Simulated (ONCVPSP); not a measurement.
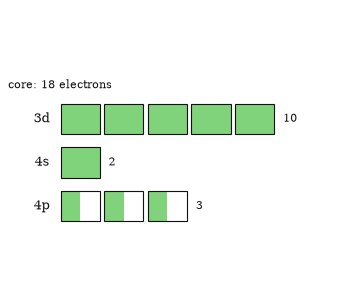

The valence shells of the reference configuration: a box for each of the 2l + 1 orbitals, shaded by the share of the shell that is filled, with the electron count at the right.

## As: pseudopotential generation

Arsenic (As, Z = 33), core [Ar], reference valence 3d10 4s2 4p3, valence charge 15. Level asked for: ONCV potential, LDA (Perdew-Wang 92), scalar-relativistic, made with ONCVPSP 4.0.1.

Input file:
```
# ATOM AND REFERENCE CONFIGURATION
# atsym  z   nc   nv     iexc    psfile
  As 33.00    5    3  -001012      upf
#
#   n    l    f
    1    0    2.00
    2    0    2.00
    2    1    6.00
    3    0    2.00
    3    1    6.00
    3    2   10.00
    4    0    2.00
    4    1    3.00
#
# PSEUDOPOTENTIAL AND OPTIMIZATION
# lmax
    2
#
#   l,   rc,      ep,       ncon, nbas, qcut
    0    1.30    0.00    4    8    6.40
    1    1.45    0.00    5    9    6.20
    2    0.85    0.00    4    9   15.50
#
# LOCAL POTENTIAL
# lloc, lpopt,  rc(5),   dvloc0
    4    5    0.85    0.00
#
# VANDERBILT-KLEINMAN-BYLANDER PROJECTORs
# l, nproj, debl
    0    2    3.60
    1    1    1.40
    2    1    0.30
#
# MODEL CORE CHARGE
# icmod, fcfact, rcfact
    3    4.75    1.70
#
# LOG DERIVATIVE ANALYSIS
# epsh1, epsh2, depsh
   -3.00    5.00    0.02
#
# OUTPUT GRID
# rlmax, drl
    6.00    0.01
#
# TEST CONFIGURATIONS
# ncnf
    4
# nvcnf
#   n    l    f
    3
    3    2   10.00
    4    0    2.00
    4    1    2.00
#
    3
    3    2   10.00
    4    0    2.00
    4    1    1.00
#
    3
    3    2   10.00
    4    0    2.00
    4    1    0.00
#
    3
    3    2   10.00
    4    0    1.00
    4    1    3.00
#
```

Run as:
```bash
oncvpsp.x < As.dat > As.out
```

The program's output (extracts):
```
ONCVPSP  (Optimized Norm-Conservinng Vanderbilt PSeudopotential)
scalar-relativistic version 4.0.1

#   n    l    f        energy (Ha)
    1    0    2.00    -4.2992226E+02
    2    0    2.00    -5.4548410E+01
    2    1    6.00    -4.7883406E+01
    3    0    2.00    -6.9640222E+00
    3    1    6.00    -4.9029637E+00
    3    2   10.00    -1.5029494E+00
    4    0    2.00    -5.4020248E-01
    4    1    3.00    -1.9630392E-01

Reference configufation results
  iterations    23
  all-electron total energy (Ha)   -2.25775346D+03

Begin loop to  construct optimized pseudo wave functions
and semi-local pseudopoentials for all angular momenta

   Wellstate for l =  0  n =  6
     eigenvalue =   3.0598
     asymptotic potential =   3.5598
     half-point radius =  3.0474

Calculating optimized projector #   1

 for l=   0

    Fraction of norm inside rc  0.173798
    Optimizing pswf for qcut=   6.41 a_B^-1,  ecut=  20.55 Ha
    Residual kinetic energy error=  5.39D-04 Ha
 ERROR pspot:  first pseudo wave function has node,          program will stop
 ERROR pspot: try changing psp parameters for this l
```

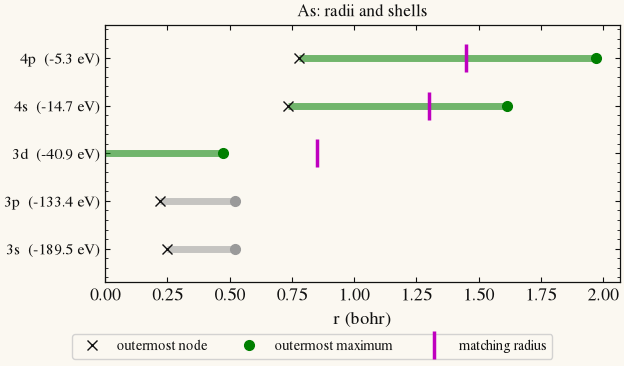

Outer shells of the all-electron reference atom: each bar runs from the outermost node (or the nucleus) to the outermost maximum of u(r); the tick is the radius chosen for the pseudo-wave. Shells without a tick have no pseudo-wave of their own. Levels, nodes and maxima are from ld1.x, scalar-relativistic.

- Radii against the shells: 3d: 0.85 bohr, outside the maximum; 4s: 1.30 bohr, between node and maximum; 4p: 1.45 bohr, between node and maximum.

Outcome:

| quantity | value |
| --- | --- |
| outcome | ended with an error |
| hardware | 1 CPU thread, shared host |

What went wrong:

The generator stopped with the message “ERROR pspot: first pseudo wave function has node, program will stop”. In words: the optimised pseudo-wave of the first projector has a node, so the radial equation cannot be inverted for a potential. It was at work on the s channel when it stopped.

The ONCVPSP run behind this lasted 0.34 s of wall time on one thread (processor not recorded).
